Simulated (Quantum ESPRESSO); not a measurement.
**Carriers in GeBr2 (invented, CdI2 type)**

Aim: where do the bands of GeBr2 (invented, CdI2 type) have their extrema, how heavy are electrons and holes, and what Seebeck coefficient follows?

Program: Quantum ESPRESSO 7.5. Level of theory: DFT LDA, scalar-relativistic, plane waves, PseudoDojo norm-conserving pseudopotentials. Results are calculated unless marked as measured.

## (1) Set-up

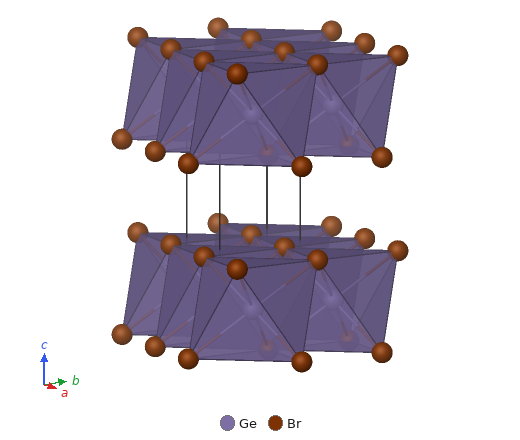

Start, viewed slightly off an axis; germanium purple, bromine brown. 2×1×1 cells are drawn. Some periodic images of atoms are drawn too.

Structure file:

```cif
data_structure
_symmetry_space_group_name_H-M 'P 1'
_symmetry_Int_Tables_number 1
_cell_length_a 3.8042
_cell_length_b 3.8042
_cell_length_c 6.4061
_cell_angle_alpha 90.000
_cell_angle_beta 90.000
_cell_angle_gamma 120.000
_cell_volume 80.29
loop_
_atom_site_label
_atom_site_type_symbol
_atom_site_fract_x
_atom_site_fract_y
_atom_site_fract_z
_atom_site_occupancy
Ge1 Ge 0.00000 0.00000 0.00000 1
Br2 Br 0.33333 0.66667 0.24244 1
Br3 Br 0.66667 0.33333 0.75757 1
```

## (2) A first look on a coarse mesh

A coarse mesh with broad smearing shows cheaply whether there is a gap and how far the cell is from rest. The later settings follow from it.

probe.in

```
&CONTROL
  calculation = 'scf'
  prefix      = 'x'
  outdir      = './tmp'
  pseudo_dir  = './pseudo'
  tprnfor     = .true.
  tstress     = .true.
  verbosity   = 'high'
/
&SYSTEM
  ibrav       = 0
  nat         = 3
  ntyp        = 2
  ecutwfc     = 78.0
  occupations = 'smearing'
  smearing    = 'gaussian'
  degauss     = 0.01
/
&ELECTRONS
  conv_thr         = 1.0d-07
  mixing_beta      = 0.7
  electron_maxstep = 100
/
ATOMIC_SPECIES
 Ge     72.6300  Ge.upf
 Br     79.9040  Br.upf
CELL_PARAMETERS angstrom
     3.804231260    0.000000000    0.000000000
    -1.902115630    3.294560913    0.000000000
     0.000000000    0.000000000    6.406140000
ATOMIC_POSITIONS crystal
 Ge     0.000000000   0.000000000   0.000000000
 Br     0.333333333   0.666666667   0.242435000
 Br     0.666666667   0.333333333   0.757565000
K_POINTS automatic
 6 6 4 0 0 0
```

Started as:

```console
OMP_NUM_THREADS=1 mpirun -n 4 pw.x -nk 4 -in probe.in > probe.out
```

Log:

```text
Program PWSCF v.7.5

     This program is part of the open-source Quantum ESPRESSO suite
     for quantum simulation of materials; please cite
         "P. Giannozzi et al., J. Phys.:Condens. Matter 21 395502 (2009);
         "P. Giannozzi et al., J. Phys.:Condens. Matter 29 465901 (2017);
         "P. Giannozzi et al., J. Chem. Phys. 152 154105 (2020);
     in publications or presentations arising from this work. More details at

     Message from routine setup:
     using ibrav=0 with symmetry is DISCOURAGED, use correct ibrav instead

     G-vector sticks info
     --------------------
     sticks:   dense  smooth     PW     G-vecs:    dense   smooth      PW
     Sum        1111    1111    313                50427    50427    7741

     Using Slab Decomposition

     bravais-lattice index     =            0
     lattice parameter (alat)  =       7.1890  a.u.
     unit-cell volume          =     541.8231 (a.u.)^3
     number of atoms/cell      =            3
     number of atomic types    =            2
     number of electrons       =        28.00
     number of Kohn-Sham states=           18
     kinetic-energy cutoff     =      78.0000  Ry
     charge density cutoff     =     312.0000  Ry
     scf convergence threshold =      1.0E-07
     mixing beta               =       0.7000
     number of iterations used =            8  plain     mixing
     Exchange-correlation= SLA  PW   NOGX NOGC
                           (   1   4   0   0   0   0   0)

     celldm(1)=   7.188955  celldm(2)=   0.000000  celldm(3)=   0.000000
     celldm(4)=   0.000000  celldm(5)=   0.000000  celldm(6)=   0.000000

     crystal axes: (cart. coord. in units of alat)
               a(1) = (   1.000000   0.000000   0.000000 )
               a(2) = (  -0.500000   0.866025   0.000000 )
               a(3) = (   0.000000   0.000000   1.683951 )

     reciprocal axes: (cart. coord. in units 2 pi/alat)
               b(1) = (  1.000000  0.577350 -0.000000 )
               b(2) = (  0.000000  1.154701  0.000000 )
               b(3) = (  0.000000 -0.000000  0.593841 )

     PseudoPot. # 1 for Ge read from file:
     ./pseudo/Ge.upf
     Pseudo is Norm-conserving + core correction, Zval = 14.0
     Using radial grid of 1524 points,  6 beta functions with:
                l(1) =   0
                l(2) =   0
                l(3) =   1
                l(4) =   1
                l(5) =   2
                l(6) =   2

     PseudoPot. # 2 for Br read from file:
     ./pseudo/Br.upf
     Pseudo is Norm-conserving + core correction, Zval =  7.0
     Using radial grid of 1084 points,  6 beta functions with:
                l(1) =   0
                l(2) =   0
                l(3) =   1
                l(4) =   1
                l(5) =   2
                l(6) =   2

     atomic species   valence    mass     pseudopotential
     Ge               14.00    72.63000     Ge( 1.00)
     Br                7.00    79.90400     Br( 1.00)

     12 Sym. Ops., with inversion, found

                                    s                        frac. trans.

      isym =  1     identity

 cryst.   s( 1) = (     1          0          0      )
                  (     0          1          0      )
                  (     0          0          1      )

 cart.    s( 1) = (  1.0000000  0.0000000  0.0000000 )
                  (  0.0000000  1.0000000  0.0000000 )
                  (  0.0000000  0.0000000  1.0000000 )

      isym =  2     180 deg rotation - cart. axis [1,0,0]

 cryst.   s( 2) = (     1          0          0      )
                  (    -1         -1          0      )
                  (     0          0         -1      )

 cart.    s( 2) = (  1.0000000  0.0000000  0.0000000 )
                  (  0.0000000 -1.0000000  0.0000000 )
                  (  0.0000000  0.0000000 -1.0000000 )

      isym =  3     120 deg rotation - cryst. axis [0,0,1]

 cryst.   s( 3) = (     0          1          0      )
                  (    -1         -1          0      )
                  (     0          0          1      )

 cart.    s( 3) = ( -0.5000000 -0.8660254  0.0000000 )
                  (  0.8660254 -0.5000000  0.0000000 )
                  (  0.0000000  0.0000000  1.0000000 )

      isym =  4     120 deg rotation - cryst. axis [0,0,-1]

 cryst.   s( 4) = (    -1         -1          0      )
                  (     1          0          0      )
                  (     0          0          1      )

 cart.    s( 4) = ( -0.5000000  0.8660254  0.0000000 )
                  ( -0.8660254 -0.5000000  0.0000000 )
                  (  0.0000000  0.0000000  1.0000000 )

      isym =  5     180 deg rotation - cryst. axis [0,1,0]

 cryst.   s( 5) = (    -1         -1          0      )
[...]
cart.    s( 5) = ( -0.5000000 -0.8660254  0.0000000 )
[...]
isym =  6     180 deg rotation - cryst. axis [1,1,0]

 cryst.   s( 6) = (     0          1          0      )
[...]
cart.    s( 6) = ( -0.5000000  0.8660254  0.0000000 )
[...]
isym =  7     inversion

 cryst.   s( 7) = (    -1          0          0      )
[...]
cart.    s( 7) = ( -1.0000000  0.0000000  0.0000000 )
[...]
isym =  8     inv. 180 deg rotation - cart. axis [1,0,0]

 cryst.   s( 8) = (    -1          0          0      )
[...]
cart.    s( 8) = ( -1.0000000  0.0000000  0.0000000 )
[...]
isym =  9     inv. 120 deg rotation - cryst. axis [0,0,1]

 cryst.   s( 9) = (     0         -1          0      )
[...]
cart.    s( 9) = (  0.5000000  0.8660254  0.0000000 )
[...]
isym = 10     inv. 120 deg rotation - cryst. axis [0,0,-1]

 cryst.   s(10) = (     1          1          0      )
[...]
cart.    s(10) = (  0.5000000 -0.8660254  0.0000000 )
[...]
isym = 11     inv. 180 deg rotation - cryst. axis [0,1,0]

 cryst.   s(11) = (     1          1          0      )
                  (     0         -1          0      )
                  (     0          0          1      )

 cart.    s(11) = (  0.5000000  0.8660254  0.0000000 )
                  (  0.8660254 -0.5000000  0.0000000 )
                  (  0.0000000  0.0000000  1.0000000 )

      isym = 12     inv. 180 deg rotation - cryst. axis [1,1,0]

 cryst.   s(12) = (     0         -1          0      )
                  (    -1          0          0      )
                  (     0          0          1      )

 cart.    s(12) = (  0.5000000 -0.8660254  0.0000000 )
[...]
k = 0.0000-0.5774 0.0000 (  6300 PWs)   bands (ev):

[...]
occupation numbers
[...]
k = 0.0000-0.5774 0.1485 (  6304 PWs)   bands (ev):

[...]
occupation numbers
[...]
k = 0.0000-0.5774-0.2969 (  6304 PWs)   bands (ev):

[...]
occupation numbers
[...]
k = 0.1667 0.2887 0.0000 (  6278 PWs)   bands (ev):

[...]
occupation numbers
[...]
k = 0.1667 0.2887 0.1485 (  6294 PWs)   bands (ev):

[...]
occupation numbers
[...]
k = 0.1667 0.2887-0.2969 (  6294 PWs)   bands (ev):

[...]
occupation numbers
[...]
k = 0.1667 0.4811 0.0000 (  6312 PWs)   bands (ev):

[...]
occupation numbers
[...]
k = 0.1667 0.4811 0.1485 (  6313 PWs)   bands (ev):

[...]
occupation numbers
[...]
k = 0.1667 0.4811-0.2969 (  6304 PWs)   bands (ev):

[...]
occupation numbers
[...]
k = 0.3333 0.5774 0.0000 (  6318 PWs)   bands (ev):

[...]
occupation numbers
[...]
k = 0.3333 0.5774 0.1485 (  6321 PWs)   bands (ev):

[...]
occupation numbers
[...]
k = 0.3333 0.5774-0.2969 (  6348 PWs)   bands (ev):

[...]
9.6546  12.7042

     occupation numbers
[...]
0.0000   0.0000

          k = 0.0000 0.1925-0.1485 (  6285 PWs)   bands (ev):

[...]
8.6225  11.7660

     occupation numbers
[...]
0.0000   0.0000

          k = 0.0000 0.3849-0.1485 (  6293 PWs)   bands (ev):

   -19.2790 -19.2673 -19.2645 -19.2587 -19.2585 -10.1431  -9.6856  -2.9021
     0.0752   1.3936   1.8253   2.9255   3.0761   4.4718   7.7521   9.0399
     9.0784  10.7282

     occupation numbers
     1.0000   1.0000   1.0000   1.0000   1.0000   1.0000   1.0000   1.0000
     1.0000   1.0000   1.0000   1.0000   1.0000   1.0000   0.0000   0.0000
     0.0000   0.0000

          k =-0.1667 0.4811-0.1485 (  6313 PWs)   bands (ev):

   -19.2790 -19.2693 -19.2637 -19.2590 -19.2569  -9.8686  -9.6229  -3.1703
    -0.0579   0.9805   1.2920   2.4525   2.8616   4.5877   8.3877   9.2001
     9.3580  11.0952

     occupation numbers
     1.0000   1.0000   1.0000   1.0000   1.0000   1.0000   1.0000   1.0000
     1.0000   1.0000   1.0000   1.0000   1.0000   1.0000   0.0000   0.0000
     0.0000   0.0000

     the Fermi energy is     5.9303 ev

!    total energy              =    -241.71286536 Ry
     estimated scf accuracy    <          8.2E-09 Ry
     smearing contrib. (-TS)   =      -0.00000000 Ry
     internal energy E=F+TS    =    -241.71286536 Ry

     The total energy is F=E-TS. E is the sum of the following terms:
     one-electron contribution =    -140.36164585 Ry
     hartree contribution      =      84.24807505 Ry
     xc contribution           =     -63.60830096 Ry
     ewald contribution        =    -121.99099360 Ry

     convergence has been achieved in   7 iterations

     Forces acting on atoms (cartesian axes, Ry/au):

     atom    1 type  1   force =     0.00000000    0.00000000    0.00000000
     atom    2 type  2   force =     0.00000000   -0.00000000    0.02552818
     atom    3 type  2   force =    -0.00000000   -0.00000000   -0.02552818
     The non-local contrib.  to forces
     atom    1 type  1   force =    -0.00000000    0.00000000    0.00000000
     atom    2 type  2   force =     0.00000000    0.00000000   -0.14813978
     atom    3 type  2   force =     0.00000000    0.00000000    0.14813978
     The ionic contribution  to forces
     atom    1 type  1   force =    -0.00000000   -0.00000000    0.00000000
     atom    2 type  2   force =     0.00000001   -0.00000000   11.01073917
     atom    3 type  2   force =    -0.00000001    0.00000000  -11.01073917
     The local contribution  to forces
     atom    1 type  1   force =     0.00000000    0.00000000    0.00000000
     atom    2 type  2   force =     0.00000001   -0.00000001  -10.84134774
     atom    3 type  2   force =    -0.00000001    0.00000001   10.84134774
     The core correction contribution to forces
     atom    1 type  1   force =     0.00000000    0.00000000    0.00000000
     atom    2 type  2   force =    -0.00000000    0.00000000    0.00437913
     atom    3 type  2   force =     0.00000000   -0.00000000   -0.00437913
     The Hubbard contrib.    to forces
     atom    1 type  1   force =     0.00000000    0.00000000    0.00000000
     atom    2 type  2   force =     0.00000000    0.00000000    0.00000000
     atom    3 type  2   force =     0.00000000    0.00000000    0.00000000
     The SCF correction term to forces
     atom    1 type  1   force =     0.00000000    0.00000000    0.00000000
     atom    2 type  2   force =     0.00000000   -0.00000000   -0.00010258
     atom    3 type  2   force =    -0.00000000    0.00000000    0.00010258

     Total force =     0.036102     Total SCF correction =     0.000145

     Computing stress (Cartesian axis) and pressure

          total   stress  (Ry/bohr**3)                   (kbar)     P=       37.87
   0.00027854  -0.00000000   0.00000000           40.97       -0.00        0.00
   0.00000000   0.00027854   0.00000000            0.00       40.97        0.00
   0.00000000   0.00000000   0.00021527            0.00        0.00       31.67

     kinetic stress (kbar)  27424.08      0.00      0.00
                                0.00  27424.08      0.00
                                0.00      0.00  27429.66

     local   stress (kbar) -14886.46      0.00     -0.00
                                0.00 -14886.46      0.00
                               -0.00      0.00  14772.28

     nonloc. stress (kbar) -15013.79     -0.00      0.00
                               -0.00 -15013.79      0.00
                                0.00      0.00 -15022.57

     hartree stress (kbar)  12147.11     -0.00      0.00
                               -0.00  12147.11      0.00
                                0.00      0.00  -1420.85

     exc-cor stress (kbar)   5424.10      0.00      0.00
                                0.00   5424.10      0.00
                                0.00      0.00   5424.10

     corecor stress (kbar)  -9379.74      0.00     -0.00
                                0.00  -9379.74      0.00
                               -0.00      0.00  -9379.03

     ewald   stress (kbar)  -5674.33     -0.00      0.00
                               -0.00  -5674.33     -0.00
                                0.00     -0.00 -21771.93

     hubbard stress (kbar)      0.00      0.00      0.00
                                0.00      0.00      0.00
                                0.00      0.00      0.00

     DFT-D   stress (kbar)      0.00      0.00      0.00
[...]
XDM     stress (kbar)      0.00      0.00      0.00
[...]
dft-nl  stress (kbar)      0.00      0.00      0.00
                                0.00      0.00      0.00
                                0.00      0.00      0.00

     TS-vdW  stress (kbar)      0.00      0.00      0.00
                                0.00      0.00      0.00
                                0.00      0.00      0.00

     MDB     stress (kbar)      0.00      0.00      0.00
                                0.00      0.00      0.00
                                0.00      0.00      0.00

     3D-RISM stress (kbar)      0.00      0.00      0.00
                                0.00      0.00      0.00
                                0.00      0.00      0.00

     Writing all to output data dir ./tmp/x.save/ :
     XML data file, charge density, pseudopotentials, collected wavefunctions

   JOB DONE.
```

Run time: 9.1 s. Hardware: 4 MPI ranks of Arm Neoverse V2, shared host; peak memory 0.09 GiB.

This step gave:

```
free energy                  : -3288.6711 eV
energy per atom              : -1096.2237 eV
volume per atom              : 26.76 Å³
pressure                     : 3.787 GPa
gap on the ground-state mesh : 1.886 eV
```

Force by atom:

| atom | x (eV/Å) | y (eV/Å) | z (eV/Å) | size |
| --- | --- | --- | --- | --- |
| Ge1 | 0.000 | 0.000 | 0.000 | 0.000 |
| Br2 | 0.000 | 0.000 | 0.656 | 0.656 |
| Br3 | 0.000 | 0.000 | -0.656 | 0.656 |

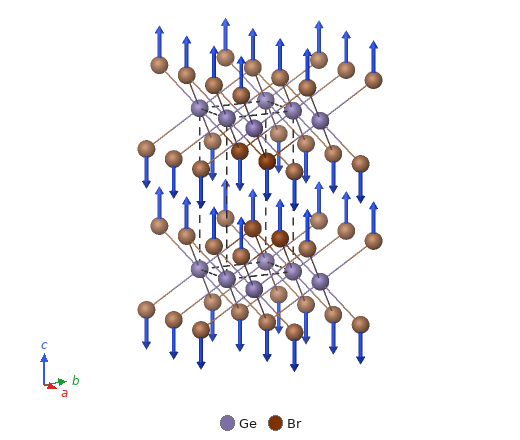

Force as arrows, the longest 0.656 eV/Å. 2×1×1 cells are drawn. Some periodic images of atoms are drawn too.

The cell starts compressed (3.8 GPa), and the mesh shows a gap of 1.89 eV.

[end of part 1 of 6]

[Launcher and loader lines and one remark on files are left out of these logs.]

[Logs are printed without paths, hosts, clocks, repeated set-up lines and the standing remarks that a program may print on its own settings, such as how far it seeks lower states.]

[Hosts, paths, dates, database ids (printed as entryN), source tags and the programs' standing remarks are cut or masked in the printed files.]
